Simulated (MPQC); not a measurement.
# doublet [N2]−, step by step

We compute a series of 12 runs (UKMLYP/cc-pVDZ, KMLYP/jun-cc-pV(D+d)Z, UKMLYP/jun-cc-pV(D+d)Z, KMLYP/jul-cc-pV(D+d)Z, UKMLYP/jul-cc-pV(D+d)Z, KMLYP/aug-cc-pV(D+d)Z, UKMLYP/aug-cc-pV(D+d)Z, KMLYP/may-cc-pV(T+d)Z, and more) of N2. 

The calculation is run with MPQC 2.3.1.

1 further run of the same task is left out (set aside as unsound or not needed). Runs told in other sessions of the task aren't counted.

### 1 The structure to begin with

[N2]−: 2 atoms, total charge -1, spin state doublet. SMILES of the parent species: `N#N`. The coordinates come from a PBE0-D4/def2-TZVP relaxation. That shape belongs to the parent species and isn't relaxed for this state.

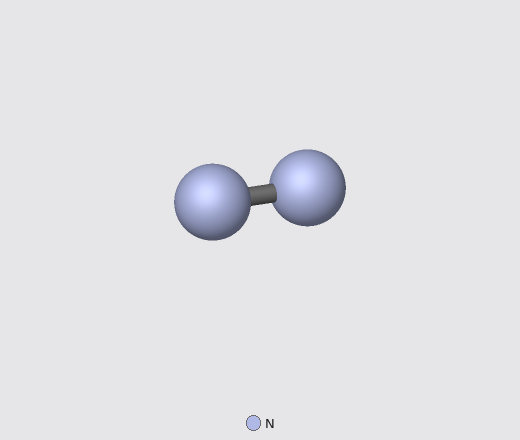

The structure, seen from a chosen angle (nitrogen light blue).

### 2 A single-point energy at UKMLYP/cc-pVDZ (run 1)

job.in reads:

```
% N2
molecule<Molecule>: (
  symmetry = c1
  unit = angstrom
  { atoms geometry } = {
    N  [ 0.465500      -0.150300       0.239800 ]
    N  [ -0.465500       0.150300      -0.239800 ]
  }
)
basis<GaussianBasisSet>: (
  name = "cc-pVDZ"
  molecule = $:molecule
  basisdir = "."
  puream = yes
)
mpqc: (
  checkpoint = no
  savestate = no
  restart = no
  do_energy = yes
  do_gradient = no
  optimize = no
  mole<UKS>: (
    molecule = $:molecule
    basis = $:basis
    total_charge = -1
    multiplicity = 2
    memory = 1000000000
    print_evals = yes
    print_npa = yes
    maxiter = 70
    value_accuracy = 1e-08
    functional<StdDenFunctional>: ( name = "KMLYP" )
    integrator<RadialAngularIntegrator>: ( grid = fine )
    guess_wavefunction<UHF>: (
      molecule = $:molecule
      total_charge = -1
      multiplicity = 2
      memory = 1000000000
      value_accuracy = 1e-3
      basis<GaussianBasisSet>: (
        name = "3-21G"
        molecule = $:molecule
      )
    )
  )
)
```

The basis set cc-pVDZ is read from a file made from the Basis Set Exchange's data (not shown).

The run is started by

```console
$ mpqc job.in > job.out
```

Output (excerpt; [...] marks lines left out):

```text
MPQC: Massively Parallel Quantum Chemistry
[...]
      USCF::init: total charge = -1
[...]
      iter     1 energy = -106.9073051228 delta = 2.82977e-01
[...]
  Integrated electron density error = 0.000094728574
  iter     1 energy = -109.1080519801 delta = 2.42791e-01
  Integrated electron density error = 0.000112228047
  iter     2 energy = -109.1737599507 delta = 4.40969e-02
[...]
  Integrated electron density error = -0.000000282101
  iter     9 energy = -109.1756671505 delta = 4.07356e-06
  Integrated electron density error = -0.000000282096
  iter    10 energy = -109.1756671505 delta = 8.30870e-07
  Integrated electron density error = -0.000000282094
  iter    11 energy = -109.1756671505 delta = 1.71049e-07
  Integrated electron density error = -0.000000282094
  iter    12 energy = -109.1756671505 delta = 3.66327e-08
[...]
  <S^2>      = 0.753118
  total scf energy = -109.1756671505
Value of the MolecularEnergy: -109.1756671505
[...]
        symmetry = c1
[...]
        nbasis = 28
[...]
      nalpha = 8
      nbeta = 7
[...]
```

It took 1.3 s on 1 thread of Arm Neoverse V1, shared host.

### 3 Singlet neutral N2: the energy at KMLYP/jun-cc-pV(D+d)Z (run 2)

Edit job.in of step 2 so:

```diff
@@ -10,3 +10,3 @@
 basis<GaussianBasisSet>: (
-  name = "cc-pVDZ"
+  name = "jun-cc-pV(D+d)Z"
   molecule = $:molecule
@@ -22,7 +22,6 @@
   optimize = no
-  mole<UKS>: (
+  mole<CLKS>: (
     molecule = $:molecule
     basis = $:basis
-    total_charge = -1
-    multiplicity = 2
+    total_charge = 0
     memory = 1000000000
@@ -34,6 +33,5 @@
     integrator<RadialAngularIntegrator>: ( grid = fine )
-    guess_wavefunction<UHF>: (
+    guess_wavefunction<CLHF>: (
       molecule = $:molecule
-      total_charge = -1
-      multiplicity = 2
+      total_charge = 0
       memory = 1000000000
```

The basis set jun-cc-pV(D+d)Z is read from a file made from the Basis Set Exchange's data (not shown).

The run is started by

```console
$ mpqc job.in > job.out
```

Output (excerpt; [...] marks lines left out):

```text
MPQC: Massively Parallel Quantum Chemistry
[...]
      CLSCF::init: total charge = 0
[...]
      nbasis = 18
[...]
      iter     1 energy = -107.5858532243 delta = 2.73157e-01
[...]
  Integrated electron density error = 0.000114404090
  iter     1 energy = -109.1949162367 delta = 1.59354e-01
  Integrated electron density error = 0.000003005661
  iter     2 energy = -109.2860270837 delta = 5.46386e-02
[...]
  Integrated electron density error = -0.000000279789
  iter     6 energy = -109.2916972398 delta = 6.56769e-05
  Integrated electron density error = -0.000000278705
  iter     7 energy = -109.2916972412 delta = 2.44260e-06
  Integrated electron density error = -0.000000278705
  iter     8 energy = -109.2916972412 delta = 4.08735e-07
  Integrated electron density error = -0.000000278649
  iter     9 energy = -109.2916972412 delta = 6.03186e-08
[...]
  LUMO is     8   A =   0.020756
  total scf energy = -109.2916972412
Value of the MolecularEnergy: -109.2916972412
[...]
        symmetry = c1
[...]
```

Run time: 0.97 s. Hardware: 1 thread of Arm Neoverse V1, shared host.

Runs 3 to 11 aren't shown in full; the table further down has their settings and results.

### 4 Singlet neutral N2: the energy at KMLYP/aug-cc-pV(T+d)Z (run 12)

Edit job.in of step 3 so:

```diff
@@ -10,3 +10,3 @@
 basis<GaussianBasisSet>: (
-  name = "jun-cc-pV(D+d)Z"
+  name = "aug-cc-pV(T+d)Z"
   molecule = $:molecule
```

The basis set aug-cc-pV(T+d)Z is read from a file made from the Basis Set Exchange's data (not shown).

The run is started by

```console
$ mpqc job.in > job.out
```

Output (excerpt; [...] marks lines left out):

```text
MPQC: Massively Parallel Quantum Chemistry
[...]
      CLSCF::init: total charge = 0
[...]
      nbasis = 18
[...]
      iter     1 energy = -107.5858532243 delta = 2.73157e-01
[...]
  Integrated electron density error = 0.000153722579
  iter     1 energy = -109.1733578315 delta = 1.47051e-01
  Integrated electron density error = 0.000185954494
  iter     2 energy = -109.3133057841 delta = 1.15296e-01
[...]
  Integrated electron density error = -0.000000071374
  iter     8 energy = -109.3199540113 delta = 4.84111e-07
  Integrated electron density error = -0.000000071386
  iter     9 energy = -109.3199540113 delta = 5.49170e-08
  Integrated electron density error = -0.000000071386
  iter    10 energy = -109.3199540113 delta = 3.27852e-08
  Integrated electron density error = -0.000000071386
  iter    11 energy = -109.3199540113 delta = 1.23305e-08
[...]
  LUMO is     8   A =   0.021500
  total scf energy = -109.3199540113
Value of the MolecularEnergy: -109.3199540113
[...]
        symmetry = c1
[...]
```

It took 13 s on 1 thread of Arm Neoverse V1, shared host; peak memory 0.52 GiB.

### 5 Overview of the runs

```tsv
run	level	partner	energy (Eh)	wall time
1	UKMLYP/cc-pVDZ	anion	-109.175667	1.3 s
2	KMLYP/jun-cc-pV(D+d)Z	base	-109.291697	0.97 s
3	UKMLYP/jun-cc-pV(D+d)Z	anion	-109.224571	8.1 s
4	KMLYP/jul-cc-pV(D+d)Z	base	-109.293030	1.5 s
5	UKMLYP/jul-cc-pV(D+d)Z	anion	-109.225478	7.2 s
6	KMLYP/aug-cc-pV(D+d)Z	base	-109.293030	1.9 s
7	UKMLYP/aug-cc-pV(D+d)Z	anion	-109.225478	13 s
8	KMLYP/may-cc-pV(T+d)Z	base	-109.319639	4.2 s
9	UKMLYP/may-cc-pV(T+d)Z	anion	-109.253623	43 s
10	KMLYP/jun-cc-pV(T+d)Z	base	-109.319845	6.3 s
11	UKMLYP/jun-cc-pV(T+d)Z	anion	not converged	71 s
12	KMLYP/aug-cc-pV(T+d)Z	base	-109.319954	13 s
```

### 6 Outcome

| quantity | value |
| --- | --- |
| singlet neutral N2, run 12: total energy | -109.31995 Eh |
| singlet neutral N2, run 12: HOMO energy | -15.03 eV |
| singlet neutral N2, run 12: LUMO energy | 0.59 eV |
| singlet neutral N2, run 12: HOMO–LUMO gap | 15.61 eV |
| vertical electron affinity (to the doublet anion), KMLYP/jun-cc-pV(D+d)Z | -1.827 eV |
| vertical electron affinity (to the doublet anion), KMLYP/jul-cc-pV(D+d)Z | -1.838 eV |
| vertical electron affinity (to the doublet anion), KMLYP/aug-cc-pV(D+d)Z | -1.838 eV |
| vertical electron affinity (to the doublet anion), KMLYP/may-cc-pV(T+d)Z | -1.796 eV |

**Reading.** At KMLYP/jun-cc-pV(D+d)Z: the anion lies 1.83 eV (42 kcal/mol) above the neutral: the electron isn't bound at this level, and such a value depends on the basis. At KMLYP/jul-cc-pV(D+d)Z: the anion lies 1.84 eV (42 kcal/mol) above the neutral: the electron isn't bound at this level, and such a value depends on the basis. At KMLYP/aug-cc-pV(D+d)Z: the anion lies 1.84 eV (177 kJ/mol) above the neutral: the electron isn't bound at this level, and such a value depends on the basis. At KMLYP/may-cc-pV(T+d)Z: the anion lies 1.80 eV (41 kcal/mol) above the neutral: the electron isn't bound at this level, and such a value depends on the basis. Over runs 2, 4, 6, 8, 10, 12 the HOMO–LUMO gap runs from 15.58 eV (KMLYP/jun-cc-pV(D+d)Z) to 15.61 eV (KMLYP/aug-cc-pV(T+d)Z). All runs together took 2.9 min, the longest 71 s. 1 of the 12 runs did not end normally.
